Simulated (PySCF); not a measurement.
**Run report: O2 (charge −1), geometry relaxation**

System: O2 (superoxide), charge −1, multiplicity 2, SMILES [O][O-].
Method: MP2/cc-pV(D+d)Z, UHF (PySCF 2.14.0).

The geometry comes from this level: GFN2-xTB.

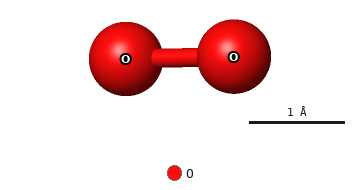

Figure 1. The starting structure (ball-and-stick view, seen at a tilt). Bond lengths as drawn: O–O 1.34 Å.

## Input (run.py)
```python
from pyscf import gto, mp
from pyscf.geomopt.geometric_solver import kernel as optimise

system = gto.Mole()
system.atom = '''
O      0.000000     0.000000     0.000000
O      0.000000     0.000000     2.535030
'''
system.verbose = 3
system.max_memory = 1860
system.spin = 1
system.unit = 'bohr'
system.charge = -1
system.basis = 'cc-pv(d+d)z'
system.build()

myscf = system.UHF()
myscf.conv_tol = 1e-10
myscf.kernel()
if not myscf.converged:
    myscf = myscf.newton().run(myscf.mo_coeff, myscf.mo_occ)
pt = mp.MP2(myscf, frozen=2).run()
converged, mol_eq = optimise(pt, maxsteps=60, convergence_set='GAU_TIGHT')
print('converged:', converged)
print(mol_eq.tostring())

myscf.reset(mol_eq)
system = mol_eq
myscf.kernel()
if not myscf.converged:
    myscf = myscf.newton().run(myscf.mo_coeff, myscf.mo_occ)
pt = mp.MP2(myscf, frozen=2).run()
energy = pt.e_tot
print(f'total energy: {energy:.8f} hartree')
```

Launch command:
```bash
OMP_NUM_THREADS=1 python run.py
```

## The program's output
```
WARN: HOMO -0.257831454760141 >= LUMO -0.257831454760141

converged SCF energy = -149.570502168158  <S^2> = 0.76488553  2S+1 = 2.0148305
E(UMP2) = -149.9283109101  E_corr = -0.357808741941721
E(SCS-UMP2) = -149.913358953841  E_corr = -0.342856785682819

#|     Arguments passed to driver run_optimizer():      |#
convergence_set           GAU_TIGHT
customengine              <pyscf.geomopt.geometric_solver.PySCFEngine object>
maxiter                   60
----------------------------------------------------------
Custom engine selected.
Bonds will be generated from interatomic distances less than 1.20 times sum of covalent radii
6 internal coordinates being used (instead of 6 Cartesians)
Internal coordinate system (atoms numbered from 1):
Distance 1-2
Translation-X 1-2
Translation-Y 1-2
Translation-Z 1-2
Rotation-A 1-2
Rotation-B 1-2
Rotation-C 1-2
<class 'geometric.internal.Distance'> : 1
<class 'geometric.internal.TranslationX'> : 1
<class 'geometric.internal.TranslationY'> : 1
<class 'geometric.internal.TranslationZ'> : 1
<class 'geometric.internal.RotationA'> : 1
<class 'geometric.internal.RotationB'> : 1
<class 'geometric.internal.RotationC'> : 1
> ===== Optimization Info: ====
> Job type: Energy minimization
> Maximum number of optimization cycles: 60
> Initial / maximum trust radius (Angstrom): 0.100 / 0.300
> Convergence Criteria:
> Will converge when all 5 criteria are reached:
>  |Delta-E| < 1.00e-06
>  RMS-Grad  < 1.00e-05
>  Max-Grad  < 1.50e-05
>  RMS-Disp  < 4.00e-05
>  Max-Disp  < 6.00e-05
> === End Optimization Info ===

Geometry optimization cycle 1
Cartesian coordinates (Angstrom)
 Atom        New coordinates             dX        dY        dZ
   O   0.000000   0.000000   0.000000    0.000000  0.000000  0.000000
   O   0.000000   0.000000   1.341480    0.000000  0.000000  0.000000
converged SCF energy = -149.570502168158  <S^2> = 0.76488552  2S+1 = 2.0148305
E(UMP2_Scanner) = -149.928310901533  E_corr = -0.357808733374786
E(SCS-UMP2_Scanner) = -149.913358944872  E_corr = -0.342856776713724
--------------- UMP2_Scanner gradients ---------------
         x                y                z
0 O     0.0000000000     0.0000000000     0.0227409163
1 O    -0.0000000000    -0.0000000000    -0.0227409163
----------------------------------------------
cycle 1: E = -149.928310902  dE = -149.928  norm(grad) = 0.0321605
Step    0 : Gradient = 2.274e-02/2.274e-02 (rms/max) Energy = -149.9283109015
Hessian Eigenvalues: 5.00000e-02 5.00000e-02 5.00000e-02 ... 5.00000e-02 5.00000e-02 5.68746e-01

Geometry optimization cycle 2
Cartesian coordinates (Angstrom)
 Atom        New coordinates             dX        dY        dZ
   O  -0.000000  -0.000000  -0.010579   -0.000000 -0.000000 -0.010579
   O   0.000000   0.000000   1.352060    0.000000  0.000000  0.010579
converged SCF energy = -149.568217056288  <S^2> = 0.76523538  2S+1 = 2.0151778
E(UMP2_Scanner) = -149.928892846329  E_corr = -0.360675790040914
E(SCS-UMP2_Scanner) = -149.913808723919  E_corr = -0.345591667630954
--------------- UMP2_Scanner gradients ---------------
         x                y                z
0 O     0.0000000000     0.0000000000     0.0067575293
1 O    -0.0000000000    -0.0000000000    -0.0067575293
----------------------------------------------
cycle 2: E = -149.928892846  dE = -0.000581945  norm(grad) = 0.00955659
Step    1 : Displace = 1.058e-02/1.058e-02 (rms/max) Trust = 1.000e-01 (=) Grad = 6.758e-03/6.758e-03 (rms/max) E (change) = -149.9288928463 (-5.819e-04) Quality = 1.280
Hessian Eigenvalues: 5.00000e-02 5.00000e-02 5.00000e-02 ... 5.00000e-02 5.00000e-02 3.99741e-01

Geometry optimization cycle 3
Cartesian coordinates (Angstrom)
 Atom        New coordinates             dX        dY        dZ
   O  -0.000000  -0.000000  -0.015052   -0.000000 -0.000000 -0.004473
   O   0.000000   0.000000   1.356532    0.000000  0.000000  0.004473
converged SCF energy = -149.567051101386  <S^2> = 0.76537874  2S+1 = 2.0153201
E(UMP2_Scanner) = -149.92895517634  E_corr = -0.361904074954474
E(SCS-UMP2_Scanner) = -149.913814548843  E_corr = -0.346763447456736
--------------- UMP2_Scanner gradients ---------------
         x                y                z
0 O     0.0000000000     0.0000000000     0.0006813056
1 O    -0.0000000000    -0.0000000000    -0.0006813056
----------------------------------------------
cycle 3: E = -149.928955176  dE = -6.233e-05  norm(grad) = 0.000963512
Step    2 : Displace = 4.473e-03/4.473e-03 (rms/max) Trust = 1.414e-01 (+) Grad = 6.813e-04/6.813e-04 (rms/max) E (change) = -149.9289551763 (-6.233e-05) Quality = 1.091
Hessian Eigenvalues: 5.00000e-02 5.00000e-02 5.00000e-02 ... 5.00000e-02 5.00000e-02 3.59439e-01

Geometry optimization cycle 4
Cartesian coordinates (Angstrom)
 Atom        New coordinates             dX        dY        dZ
   O  -0.000000  -0.000000  -0.015554   -0.000000 -0.000000 -0.000502
   O   0.000000   0.000000   1.357034    0.000000  0.000000  0.000502
converged SCF energy = -149.566913450478  <S^2> = 0.7653947  2S+1 = 2.0153359
E(UMP2_Scanner) = -149.92895582553  E_corr = -0.362042375051453
E(SCS-UMP2_Scanner) = -149.913808840439  E_corr = -0.346895389961172
--------------- UMP2_Scanner gradients ---------------
         x                y                z
0 O    -0.0000000000     0.0000000000     0.0000237119
1 O     0.0000000000    -0.0000000000    -0.0000237119
----------------------------------------------
cycle 4: E = -149.928955826  dE = -6.49189e-07  norm(grad) = 3.35336e-05
Step    3 : Displace = 5.015e-04/5.015e-04 (rms/max) Trust = 2.000e-01 (+) Grad = 2.371e-05/2.371e-05 (rms/max) E (change) = -149.9289558255 (-6.492e-07) Quality = 1.005
Hessian Eigenvalues: 5.00000e-02 5.00000e-02 5.00000e-02 ... 5.00000e-02 5.00000e-02 3.46929e-01

Geometry optimization cycle 5
Cartesian coordinates (Angstrom)
 Atom        New coordinates             dX        dY        dZ
   O  -0.000000  -0.000000  -0.015572    0.000000 -0.000000 -0.000018
   O   0.000000   0.000000   1.357052   -0.000000  0.000000  0.000018
converged SCF energy = -149.566908461502  <S^2> = 0.76539528  2S+1 = 2.0153365
E(UMP2_Scanner) = -149.928955819519  E_corr = -0.362047358017061
E(SCS-UMP2_Scanner) = -149.913808607884  E_corr = -0.34690014638262
--------------- UMP2_Scanner gradients ---------------
         x                y                z
0 O     0.0000000000    -0.0000000000    -0.0000000742
1 O    -0.0000000000     0.0000000000     0.0000000742
----------------------------------------------
cycle 5: E = -149.92895582  dE = 6.01116e-09  norm(grad) = 1.04945e-07
```

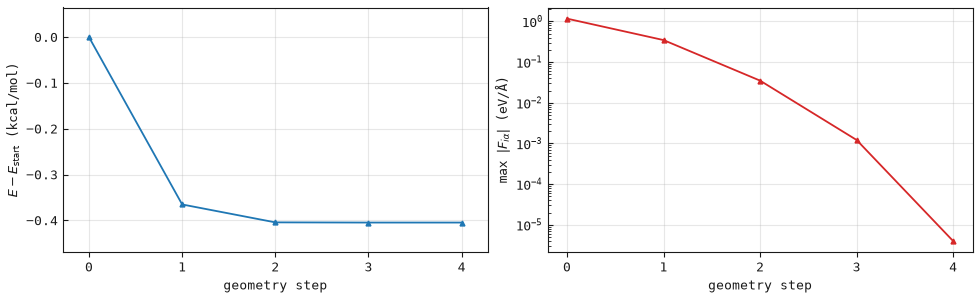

Figure 2. Progress of the relaxation, step by step (steps are counted from 0).

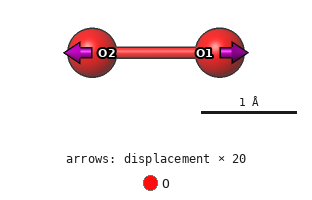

Figure 3. The starting structure with the displacements as pink arrows, magnified 20 times (ball-and-stick view, seen at a tilt). The two geometries are laid on each other by the best rigid fit. The energy falls by 0.40 kcal/mol in 4 geometry steps. Largest force component: 1.2 eV/Å at the start, under 0.0001 eV/Å at the end. The largest moves after the best rigid fit, 0.016 Å, are those of O1 and O2. Distances before and after: O1–O2 1.341 → 1.373 Å. (Atoms are counted from 1 in the order of the input.)

```
Step    4 : Displace = 1.808e-05/1.808e-05 (rms/max) Trust = 2.828e-01 (+) Grad = 7.421e-08/7.421e-08 (rms/max) E (change) = -149.9289558195 (+6.011e-09) Quality = -7.418
Hessian Eigenvalues: 5.00000e-02 5.00000e-02 5.00000e-02 ... 5.00000e-02 5.00000e-02 3.46929e-01
Converged! =D

converged: True
O          -0.00000000       -0.00000000       -0.01557181
O           0.00000000        0.00000000        1.35705191
converged SCF energy = -149.566908461501  <S^2> = 0.76539515  2S+1 = 2.0153363
E(UMP2) = -149.928955873054  E_corr = -0.362047411553369
E(SCS-UMP2) = -149.913808654805  E_corr = -0.346900193304277
total energy: -149.92895587 hartree
```

## Trajectory as extended XYZ (Å, eV, eV/Å), 5 frames, from step=0 to step=4
```
2
Properties=species:S:1:pos:R:3:forces:R:3 step=0 energy=-4079.75718
O     0.0000    0.0000    0.0000    0.0000   0.0000  -1.1694
O     0.0000    0.0000    1.3415    0.0000   0.0000   1.1694
2
Properties=species:S:1:pos:R:3:forces:R:3 step=1 energy=-4079.77301
O     0.0000    0.0000   -0.0106    0.0000   0.0000  -0.3475
O     0.0000    0.0000    1.3521    0.0000   0.0000   0.3475
2
Properties=species:S:1:pos:R:3:forces:R:3 step=2 energy=-4079.77471
O     0.0000    0.0000   -0.0151    0.0000   0.0000  -0.0350
O     0.0000    0.0000    1.3565    0.0000   0.0000   0.0350
2
Properties=species:S:1:pos:R:3:forces:R:3 step=3 energy=-4079.77473
O     0.0000    0.0000   -0.0156    0.0000   0.0000  -0.0012
O     0.0000    0.0000    1.3570    0.0000   0.0000   0.0012
2
Properties=species:S:1:pos:R:3:forces:R:3 step=4 energy=-4079.77473
O     0.0000    0.0000   -0.0156    0.0000   0.0000   0.0000
O     0.0000    0.0000    1.3571    0.0000   0.0000   0.0000
```

## Summary

- outcome: converged
- total energy: −149.928956 hartree
- SCF energy: −149.566908 hartree
- correlation energy: −0.362047 hartree
- basis functions: 28
- ⟨S²⟩: 0.765
- hardware: 1 thread of Arm Neoverse V1, 24 GiB of memory available, shared host
- wall time: 2.1 s
- peak memory: 0.15 GiB

## Remarks

The record of the run, not the program, notes: dipole of an ion depends on the origin.
